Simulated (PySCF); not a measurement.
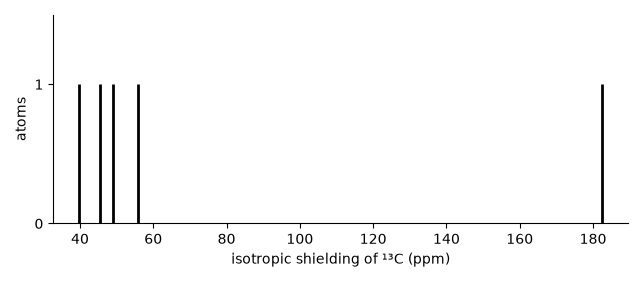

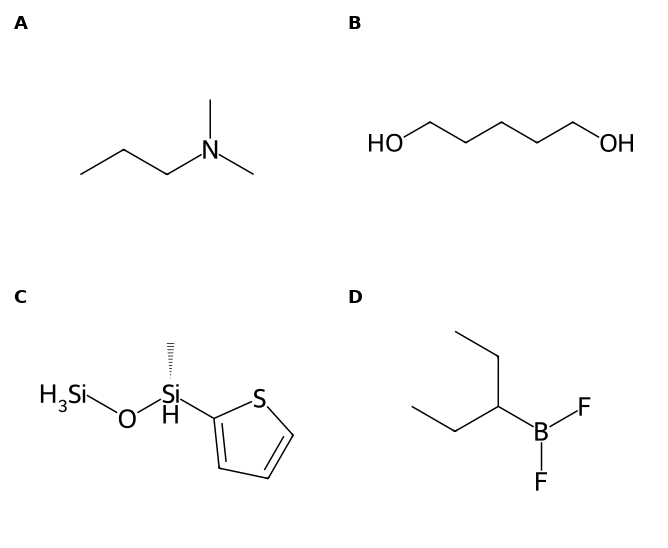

The sticks are computed shieldings of one of the molecules, for one fixed geometry (GFN2-xTB) with near-equal lines merged to their mean. Low shielding means a high chemical shift. Method: GIAO PBE0/pcSseg-1 NMR shielding, non-relativistic, gas phase (PySCF 2.14.0).

Question: Which molecule gives this pattern?

Answer: C, `C[Si@@H](O[SiH3])c1cccs1`. Its 5 C atoms give lines at 39.8, 45.5, 49.1, 55.9, 182.4 ppm.

The geometry is semi-empirical. Around B, Si such bond lengths and angles can be off by a tenth of an ångström or more and by several degrees, and values that hang on the shape move with them.

Run times: 4 timed runs behind this (PBE0/pcSseg-1 NMR shielding; inputs of 19 atoms) took 17 to 55 s of wall time each, on one thread (processor not recorded).
